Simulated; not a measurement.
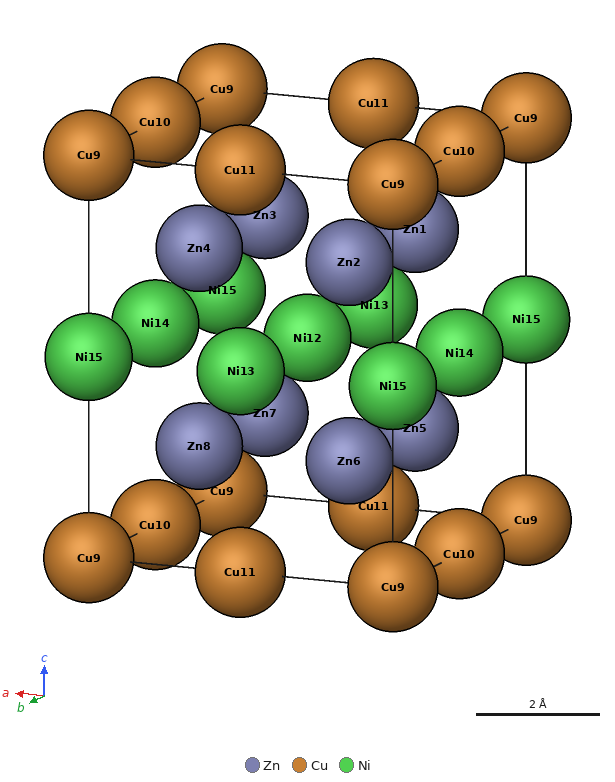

The structure (spheres-only view of the cell of the calculation, seen at an oblique angle; atoms are numbered from 1 in the order of the input).

## Run report: Zn8Cu3Ni4, density-of-states calculation

- system: Zn8Cu3Ni4 (15 atoms in the cell)
- method: DFT PBE, scalar-relativistic, plane waves, PAW, no spin polarisation

The structure was built on a prototype by a generator; it need not be a known phase. It belongs to a series of runs on one base structure; here: 1 of 4 Cu atoms taken out at random, relaxed. Figures and captions count atoms from 1; the log counts them from 0 in places.

## Log
```
scf.n_extra_bands = 8 over 113 filled bands (N_el = 225.0): the run solves 121 bands
Engine: dft, aarch64-unknown-linux-gnu
Pseudopotentials: kind: paw
Pseudopotential: Zn, paw, valence charge 12, recommended cutoff 420 eV (normal), Zn.paw
Pseudopotential: Cu, paw, valence charge 19, recommended cutoff 420 eV (normal), Cu.paw
Pseudopotential: Ni, paw, valence charge 18, recommended cutoff 420 eV (normal), Ni.paw
Functional definition: PBE
  parameter kappa = 0.804
  parameter beta = 0.06672455060314922
  exchange = pbe_x(kappa = kappa, mu = beta*pi^2/3)
  correlation = pbe_c(beta = beta)
Crystal: 15 atoms, lattice volume = 197.273 Å³
Basis set: ecut = 420 eV, 3867 PW (Γ), exchange–correlation on 80×80×90 points (8 copies of the dense FFT grid, shifted against one another)
Bands: 121, of which v1, the nominal top of the filled ones, is band 113 counted from 1 (112 counted from 0)
Symmetry: 1 space group operations
Space group: P1 (ITA 1), of the structure as read, at distance tolerance 5.8e-5 Å
k-points: 76 of 150 (time reversal used)
Non-local potential: Zn, projectors of the file, l = 0: 2, l = 1: 2, l = 2: 3, l = 3: 1
Non-local potential: Cu, projectors of the file, l = 0: 3, l = 1: 2, l = 2: 3, l = 3: 1
Non-local potential: Ni, projectors of the file, l = 0: 3, l = 1: 2, l = 2: 3, l = 3: 1
PAW form: soft (Blöchl's): semilocal exchange-correlation on the pseudo side does not see the compensation charge
PAW one-centre angular grid: Zn, 590 points (default); XC on 64 Gauss nodes
PAW one-centre angular grid: Cu, 590 points (default); XC on 64 Gauss nodes
PAW one-centre angular grid: Ni, 590 points (default); XC on 64 Gauss nodes
Initial density: superposition of atomic densities (neutral atoms: chi_scale 0, normalization atom), corrected by the library's trained network
Initial wavefunctions: pseudopotential atomic-orbital guess
Functional: x = pbe(κ = 0.804, μ = 0.2195149727645171), c = pbe(β = 0.06672455060314922)
SCF iter   1: F=—  HF=-69788.800776 eV  |F-HF|=—  |Δ(HF+E_count)|=         —  Δρ=9.72e-3  dr2=1.71e-1  ethr=1.77e-3  ⟨swp⟩=5.3  Hψ=32132  notcnv=0
preconditioner: auto → LDOS  [metal: Δε(μ)=0.001 eV  Ē_g=6.865 eV  σ=0.100 eV  W_gap=0.00  n_scr=80 (ndim 8)  ℏωp=34.4 eV  f_vac=0.015  D(μ)=5.04/eV (n_scr^D=28)  β→1.0]
SCF iter   2: F=—  HF=-69788.804796 eV  |F-HF|=—  |Δ(HF+E_count)|=   4.02e-3  Δρ=1.02e-2  dr2=1.23e-1  ethr=7.62e-5  ⟨swp⟩=2.0  Hψ=16717  notcnv=0  defer=155
SCF iter   3: F=—  HF=-69788.789303 eV  |F-HF|=—  |Δ(HF+E_count)|=   1.55e-2  Δρ=1.27e-3  dr2=3.04e-3  ethr=5.45e-5  ⟨swp⟩=2.0  Hψ=12470  notcnv=0  defer=155
SCF iter   4: F=—  HF=-69788.789433 eV  |F-HF|=—  |Δ(HF+E_count)|=   1.30e-4  Δρ=9.98e-4  dr2=1.17e-3  ethr=1.35e-6  ⟨swp⟩=2.0  Hψ=17324  notcnv=0  defer=155
SCF iter   5: F=—  HF=-69788.789356 eV  |F-HF|=—  |Δ(HF+E_count)|=   7.63e-5  Δρ=6.20e-4  dr2=5.07e-4  ethr=5.20e-7  ⟨swp⟩=2.0  Hψ=17520  notcnv=0  defer=155
SCF iter   6: F=—  HF=-69788.789321 eV  |F-HF|=—  |Δ(HF+E_count)|=   3.52e-5  Δρ=3.35e-4  dr2=1.63e-4  ethr=2.25e-7  ⟨swp⟩=2.0  Hψ=10363  notcnv=0  defer=155
SCF iter   7: F=—  HF=-69788.789315 eV  |F-HF|=—  |Δ(HF+E_count)|=   5.78e-6  Δρ=1.20e-4  dr2=2.02e-5  ethr=7.23e-8  ⟨swp⟩=2.0  Hψ=10935  notcnv=0  defer=155
SCF iter   8: F=—  HF=-69788.789316 eV  |F-HF|=—  |Δ(HF+E_count)|=   4.14e-7  Δρ=2.98e-5  dr2=1.34e-6  ethr=8.99e-9  ⟨swp⟩=2.0  Hψ=11416  notcnv=0  defer=155
SCF iter   9: F=—  HF=-69788.789316 eV  |F-HF|=—  |Δ(HF+E_count)|=   5.78e-8  Δρ=1.21e-5  dr2=1.79e-7  ethr=5.96e-10  ⟨swp⟩=2.1  Hψ=13419  notcnv=0  defer=155
SCF iter  10: F=-69788.789316 eV  HF=-69788.789316 eV  |F-HF|=1.37e-8  |Δ(HF+E_count)|=   5.69e-8  Δρ=4.80e-6  dr2=1.39e-8  ethr=4.44e-11  ⟨swp⟩=11.7  Hψ=68911  notcnv=0
SCF 1 converged in 10 iterations: F = -69788.789316 eV  dr2 = 1.39e-8
  greatest PAW one-centre occupation: 1.001 electrons in one spin orbital (limit 2), on the Ni atom at site 14 (counted from 0), in its partial waves of l = 1
```

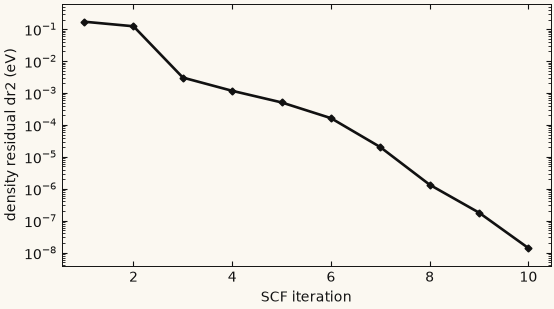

Convergence of the self-consistent field: density residual dr2 against the SCF iteration. The residual falls at every step.

```
SCF converged after 10 iterations
Free energy (F): -69788.789316 eV
Harris-Foulkes:  -69788.789316 eV  (|F-HF|=1.37e-8)
Internal energy: -69788.762499 eV  (E = F + TS)
E sigma→0 (E₀):  -69788.775908 eV
Entropy (-TS):   -0.026817 eV (-1.788 meV/atom)
Fermi energy:    13.679453 eV
--- Per-component energies (eV) ---
  E_band       = -2050.493137
  E_kinetic    = 3087.589097
  E_local      = -41920.263616  (includes V_loc(G=0)·N_el)
  E_nonlocal   = 8611.270184
  E_hartree    = 17998.566400
  E_xc         = -1711.522835
  E_vxc        = -1207.719086  (∫ρ·V_xc dr)
  E_paw        = -26120.723458  (= ΣΔE_a)
  E_vpaw       = -6618.509975  (= ΣTr[D̂ρ^β])
  E_aug_tail   = 0.000003  (compensation charges beyond the density's cutoff)
  E_ewald      = -29733.678274
  E_smearing   = -0.026817  (= −TS)
  E_closure    = -0.000000  (closes the sum)
  Σ components = -69788.789316   (vs F -69788.789316, Δ=0.00e0)
--- Forces (eV/Å), atoms counted from 1 ---
  atom   1  Zn     0.00142041    -0.01050549     0.06158701
  atom   2  Zn    -0.00284140     0.01105402     0.04666925
  atom   3  Zn    -0.01478097    -0.00353817     0.03999371
  atom   4  Zn    -0.00652548     0.00803204     0.03308096
  atom   5  Zn     0.01423196    -0.01034989    -0.05148168
  atom   6  Zn     0.00517042     0.01798909    -0.05288904
  atom   7  Zn    -0.02971190    -0.00527182    -0.02310538
  atom   8  Zn    -0.01688265     0.01255480    -0.04043380
  atom   9  Cu     0.01154847    -0.00938091     0.00851874
  atom  10  Cu     0.00104817     0.00664738    -0.00254580
  atom  11  Cu    -0.00950673     0.00406331    -0.00090219
  atom  12  Ni    -0.00011593     0.00962441     0.02005277
  atom  13  Ni    -0.01677848    -0.01495496     0.00142500
  atom  14  Ni     0.03067889    -0.01545366    -0.01358594
  atom  15  Ni     0.03304549    -0.00051003    -0.02638371
  max |Σ_I F_I| component: 2.57e-7 eV/Å
--- Stress (GPa, compression-positive) ---
       -0.083745      -0.001181      -0.002787
       -0.001181      -0.181637       0.025103
       -0.002787       0.025103      -0.460751
  P = ⅓ Tr σ = -0.2420 GPa (-2.420 kbar)
--- Band table (eV; the first three rows and the last of 76) ---
  k-point 0: bands = ["-99.4082", "-99.2958", "-99.2933", "-89.3345", "-89.2934", "-89.2907", "-89.1522", "-56.7987", "-56.7698", "-56.7689", "-56.7087", "-56.7062", "-56.6496", "-56.6477", "-56.6467", "-56.6464", "-49.7854", "-49.7349", "-49.7332", "-49.7178", "-49.7160", "-49.7136", "-49.7123", "-49.6751", "-49.6746", "-49.5884", "-49.5541", "-49.5505", "3.6658", "5.5536", "5.6936", "5.7908", "5.8896", "5.8964", "5.9287", "5.9727", "5.9729", "5.9764", "6.0069", "6.0073", "6.0091", "6.1984", "6.1986", "6.2373", "6.2374", "6.2844", "6.3399", "6.3869", "6.3970", "6.3975", "6.5484", "6.5486", "6.6129", "6.6131", "6.6692", "6.7191", "6.7200", "6.7207", "6.7219", "6.7221", "6.8153", "6.8381", "6.9002", "6.9003", "6.9079", "6.9288", "6.9346", "7.1953", "7.1974", "7.4561", "7.6727", "8.2902", "8.8848", "9.3731", "9.3741", "9.6787", "9.7391", "9.7403", "9.9007", "10.1148", "10.1159", "10.2158", "10.3793", "10.6737", "10.7547", "10.7557", "10.7787", "10.8066", "10.8779", "10.8792", "11.0079", "11.1281", "11.2131", "11.3122", "11.4482", "11.6291", "11.6306", "11.6718", "11.7377", "11.9480", "12.1288", "12.2491", "12.2501", "12.3613", "12.4092", "12.4995", "12.5008", "12.5042", "12.6681", "12.6707", "12.9488", "13.3254", "13.3809", "13.5980", "13.6018", "13.6752", "15.6299", "15.6311", "16.2220", "16.3516", "16.8185"]
  k-point 1: bands = ["-99.4082", "-99.2957", "-99.2933", "-89.3345", "-89.2934", "-89.2907", "-89.1522", "-56.7987", "-56.7698", "-56.7689", "-56.7087", "-56.7061", "-56.6496", "-56.6477", "-56.6467", "-56.6464", "-49.7854", "-49.7349", "-49.7332", "-49.7178", "-49.7160", "-49.7136", "-49.7123", "-49.6751", "-49.6746", "-49.5884", "-49.5540", "-49.5505", "3.7981", "5.3402", "5.7159", "5.8216", "5.8998", "5.9001", "5.9341", "5.9669", "5.9774", "5.9778", "6.0063", "6.0066", "6.0326", "6.2026", "6.2027", "6.2174", "6.2339", "6.2341", "6.2778", "6.4333", "6.4396", "6.4403", "6.5542", "6.5544", "6.6069", "6.6071", "6.6826", "6.7041", "6.7194", "6.7197", "6.7210", "6.7212", "6.7290", "6.8008", "6.8239", "6.8530", "6.8531", "6.8820", "6.9111", "6.9276", "7.1955", "7.1972", "8.4806", "8.6361", "9.1665", "9.3625", "9.3634", "9.6830", "9.7393", "9.7405", "9.8921", "10.1514", "10.1525", "10.2345", "10.3799", "10.5808", "10.6664", "10.7821", "10.7988", "10.8006", "10.8021", "10.8850", "10.8865", "10.9530", "11.0088", "11.2217", "11.4347", "11.4361", "11.5292", "11.5966", "11.8695", "11.9649", "12.1172", "12.1185", "12.3080", "12.3591", "12.4083", "12.4951", "12.4961", "12.4964", "12.6685", "12.6710", "12.9488", "13.3559", "13.5357", "13.7501", "13.9057", "13.9094", "15.4089", "16.1279", "16.1291", "16.6283", "17.1784"]
  k-point 2: bands = ["-99.4082", "-99.2958", "-99.2933", "-89.3345", "-89.2934", "-89.2907", "-89.1522", "-56.7987", "-56.7698", "-56.7689", "-56.7087", "-56.7061", "-56.6496", "-56.6477", "-56.6467", "-56.6464", "-49.7854", "-49.7349", "-49.7332", "-49.7178", "-49.7160", "-49.7136", "-49.7123", "-49.6751", "-49.6746", "-49.5884", "-49.5540", "-49.5505", "4.1801", "4.7740", "5.7739", "5.8455", "5.8937", "5.9299", "5.9551", "5.9886", "5.9889", "6.0004", "6.0008", "6.0025", "6.0766", "6.0885", "6.1537", "6.2126", "6.2128", "6.2251", "6.2252", "6.3506", "6.5515", "6.5523", "6.5585", "6.5691", "6.5693", "6.5938", "6.5940", "6.6989", "6.6992", "6.7176", "6.7180", "6.7227", "6.7228", "6.7488", "6.7490", "6.7608", "6.7635", "6.8174", "6.9151", "6.9233", "7.1959", "7.1969", "8.9767", "9.3283", "9.3461", "9.3469", "9.6897", "9.6899", "9.7376", "9.7386", "9.8100", "10.0256", "10.0262", "10.2284", "10.2297", "10.3810", "10.5459", "10.6971", "10.7875", "10.8588", "10.8597", "10.9069", "10.9316", "10.9338", "11.0103", "11.1646", "11.1659", "11.2199", "11.5358", "11.5681", "11.8806", "11.8830", "11.9398", "11.9742", "12.3554", "12.4068", "12.4726", "12.4880", "12.4892", "12.6602", "12.6686", "12.6710", "12.9488", "13.3581", "13.7408", "13.7547", "13.9407", "14.6335", "14.6371", "15.9857", "15.9893", "17.3892", "17.3908"]
  k-point 75: bands = ["-99.4082", "-99.2958", "-99.2933", "-89.3344", "-89.2935", "-89.2907", "-89.1522", "-56.7987", "-56.7686", "-56.7683", "-56.7087", "-56.7062", "-56.6500", "-56.6481", "-56.6477", "-56.6465", "-49.7853", "-49.7324", "-49.7236", "-49.7173", "-49.7160", "-49.7136", "-49.7094", "-49.6842", "-49.6774", "-49.5884", "-49.5549", "-49.5534", "4.7361", "5.5481", "5.8513", "5.9311", "5.9557", "6.0344", "6.0570", "6.0706", "6.1051", "6.1436", "6.1632", "6.1712", "6.2127", "6.2686", "6.2846", "6.3098", "6.3258", "6.3380", "6.3645", "6.3790", "6.3939", "6.4144", "6.4240", "6.4317", "6.4680", "6.5165", "6.5470", "6.5765", "6.5818", "6.5930", "6.6614", "6.6683", "6.6796", "6.7083", "6.7291", "6.7317", "6.7686", "6.7804", "6.7979", "6.8167", "6.8531", "6.8922", "7.3417", "7.9722", "8.5305", "9.1821", "9.2229", "9.4474", "9.5662", "9.9191", "10.1148", "10.1392", "10.2981", "10.3220", "10.3982", "10.4926", "10.5715", "10.6060", "10.7123", "10.7155", "10.8287", "10.8368", "10.9186", "10.9843", "11.0759", "11.3926", "11.4749", "11.5256", "11.6267", "11.7359", "11.7682", "11.8393", "11.9097", "12.0234", "12.3121", "12.3615", "12.4037", "12.4705", "12.5483", "12.6162", "12.6710", "12.7648", "13.0112", "13.0816", "13.7886", "14.0494", "14.4637", "14.5769", "15.7811", "15.9183", "16.4537", "16.8715", "16.9276"]
--- Löwdin populations: 15 sites ---
  site symbol       q [e]
     0     Zn     11.2563
     1     Zn     11.2561
     2     Zn     11.2555
     3     Zn     11.2553
     4     Zn     11.2561
     5     Zn     11.2561
     6     Zn     11.2552
     7     Zn     11.2553
     8     Cu     19.0265
     9     Cu     19.0987
    10     Cu     19.0960
    11     Ni     18.1470
    12     Ni     18.1571
    13     Ni     18.1607
    14     Ni     18.1856
  spilling = 0.022589 (of n_electrons = 225.000000)
```

## File populations.tsv
```
# site	symbol	l	j	q
# orbitals = lowdin
# n_electrons = 225.000000
# spilling = 0.022589
0	Zn	0_4S	-	1.289705
0	Zn	2_3D	-	9.966573
1	Zn	0_4S	-	1.289567
1	Zn	2_3D	-	9.966542
2	Zn	0_4S	-	1.289003
2	Zn	2_3D	-	9.966459
3	Zn	0_4S	-	1.288874
3	Zn	2_3D	-	9.966445
4	Zn	0_4S	-	1.289559
4	Zn	2_3D	-	9.966524
5	Zn	0_4S	-	1.289558
5	Zn	2_3D	-	9.966517
6	Zn	0_4S	-	1.288790
6	Zn	2_3D	-	9.966394
7	Zn	0_4S	-	1.288869
7	Zn	2_3D	-	9.966426
8	Cu	0_3S	-	1.998133
8	Cu	0_4S	-	1.213821
8	Cu	1_3P	-	5.999392
8	Cu	2_3D	-	9.815193
9	Cu	0_3S	-	1.998287
9	Cu	0_4S	-	1.269689
9	Cu	1_3P	-	5.999315
9	Cu	2_3D	-	9.831382
10	Cu	0_3S	-	1.998283
10	Cu	0_4S	-	1.266754
10	Cu	1_3P	-	5.999317
10	Cu	2_3D	-	9.831674
11	Ni	0_3S	-	1.997990
11	Ni	0_4S	-	1.078400
11	Ni	1_3P	-	5.999337
11	Ni	2_3D	-	9.071311
12	Ni	0_3S	-	1.998162
12	Ni	0_4S	-	1.089579
12	Ni	1_3P	-	5.999317
12	Ni	2_3D	-	9.070075
13	Ni	0_3S	-	1.998167
13	Ni	0_4S	-	1.093964
13	Ni	1_3P	-	5.999316
13	Ni	2_3D	-	9.069257
14	Ni	0_3S	-	1.998214
14	Ni	0_4S	-	1.097690
14	Ni	1_3P	-	5.999204
14	Ni	2_3D	-	9.090448
```

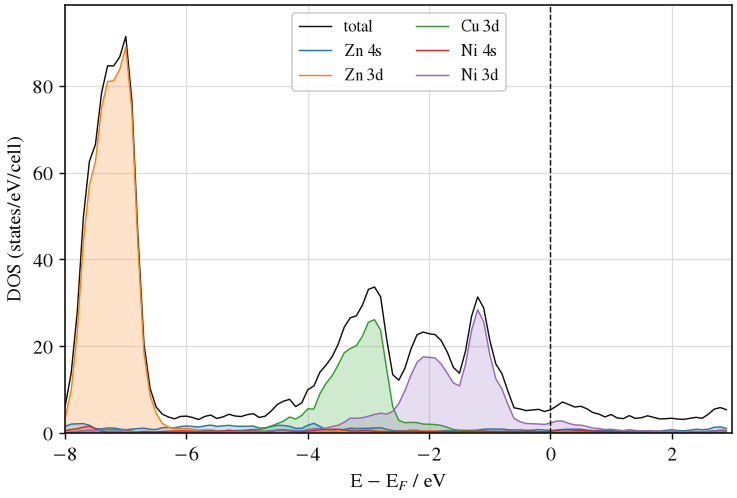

Density of states (projected on Löwdin-orthogonalised atomic shells), with energies from the Fermi level. There are states at the Fermi level: a metal at this level of theory.

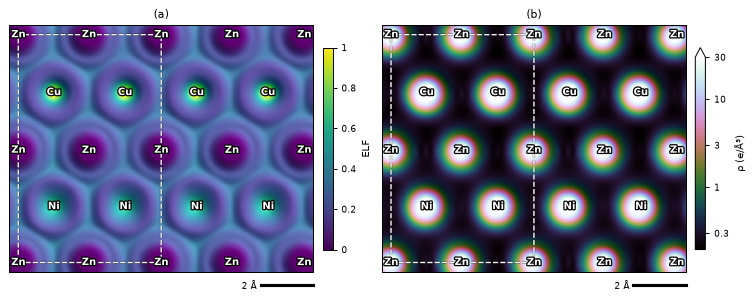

(a) ELF; (b) valence pseudo-density on the (011̄) plane of the conventional cell. The section cuts through Zn, Cu and Ni sites. Zn–Ni (2.51 Å): ρ at the midpoint is about 0.3 e/Å³; the ELF is about 0.25 at the midpoint (no shared electron pair). Zn–Cu (2.57 Å): the density is about 0.26 e/Å³ at the midpoint; the ELF is about 0.25 at the midpoint (no localised pair between them). Zn–Zn (2.67 Å): the density is about 0.27 e/Å³ at the midpoint, with its minimum of 0.23 e/Å³ about 1.5 Å from Zn; the ELF is about 0.30 at the midpoint; no shared electron pair. Cu–Cu (2.70 Å): ρ is about 0.26 e/Å³ halfway, with its minimum of 0.24 e/Å³ about 1.2 Å from Cu; the ELF is about 0.25 at the midpoint; no localised pair between them. Ni–Ni (2.71 Å): ρ is about 0.26 e/Å³ halfway; the ELF is about 0.30 at the midpoint; no localised pair between them. Away from the nuclei the density in this plane falls to 0.2 e/Å³ at its lowest. The strong features right at Cu and Ni lie inside the PAW spheres (semicore, d or f shells) and say nothing about bonding. In a PAW calculation such maps are meaningful between the atoms, not at the nuclei.

This output came from the following input.

## Input
```yaml
crystal:
  lattice:
    - [5.416303, 0.000558, 1.1e-05]
    - [-0.000558, -5.416645, 0.000903]
    - [-1.4e-05, 0.001177, -6.724109]
  atoms:
    - { symbol: Zn, position: [0.2539107164, 0.2523419919, 0.7472132296] }
    - { symbol: Zn, position: [0.2538485808, 0.7462420479, 0.7467311195] }
    - { symbol: Zn, position: [0.7476711161, 0.2525615034, 0.7461852153] }
    - { symbol: Zn, position: [0.7474630326, 0.7460708369, 0.7459596078] }
    - { symbol: Zn, position: [0.2539981934, 0.2525796629, 0.2535322506] }
    - { symbol: Zn, position: [0.2540929627, 0.7461224856, 0.2535513374] }
    - { symbol: Zn, position: [0.7477219828, 0.2526524142, 0.2547583158] }
    - { symbol: Zn, position: [0.7472803835, 0.7458193059, 0.2542808547] }
    - { symbol: Cu, position: [0.9999039374, 0.9988968083, 0.0006343935] }
    - { symbol: Cu, position: [6.82411e-05, 0.4995456481, 0.0001841173] }
    - { symbol: Cu, position: [0.5015295653, 0.9995670422, 0.0002750599] }
    - { symbol: Ni, position: [0.4999610715, 0.4993723891, 0.5007041016] }
    - { symbol: Ni, position: [0.5005177808, 0.998983686, 0.5002875654] }
    - { symbol: Ni, position: [0.0003291245, 0.4988151281, 0.4999783027] }
    - { symbol: Ni, position: [0.0002152221, 0.9991379367, 0.4995403962] }
basis:
  ecutwfc: 420
kpoints:
  mp_grid: { grid: [5, 6, 5] }
hamiltonian:
  xc: pbe
scf:
  occupations: { method: gaussian, width: 0.1 }
  n_extra_bands: 8
output:
  forces: true
  stress: true
  eigenvalues: true
  populations: true
  dos:
    method: { smearing: { sigma: 0.1, scheme: gaussian } }
    projected: true
    de: 0.02
  write_density: true
  write_potential: true
  elf: true
  volumetric_format: npy
```

Command:
```bash
dft run input.yaml --threads 4 --pin off --max-ram 9216MiB --backend cpu --events-out ev --progress --plain --runs-dir out
```

## Summary

| quantity | value |
| --- | --- |
| outcome | converged |
| space group (tolerance 0.01 Å) | Pm (6) |
| electrons treated | 225 |
| free energy | −69788.7893 eV |
| Fermi energy | 13.679 eV |
| gap on the k-point mesh | none (metallic) |
| pressure | −0.24 GPa |
| largest force (length of the vector) | 0.062 eV/Å |
| hardware | 4 threads of Arm Neoverse V2, 24 GiB of memory available, shared host |
| wall time | 1.7 min (CPU time 6.7 min) |
| peak memory | 1.7 GiB |

The run has no spin polarisation, so a magnetic state may lie lower.
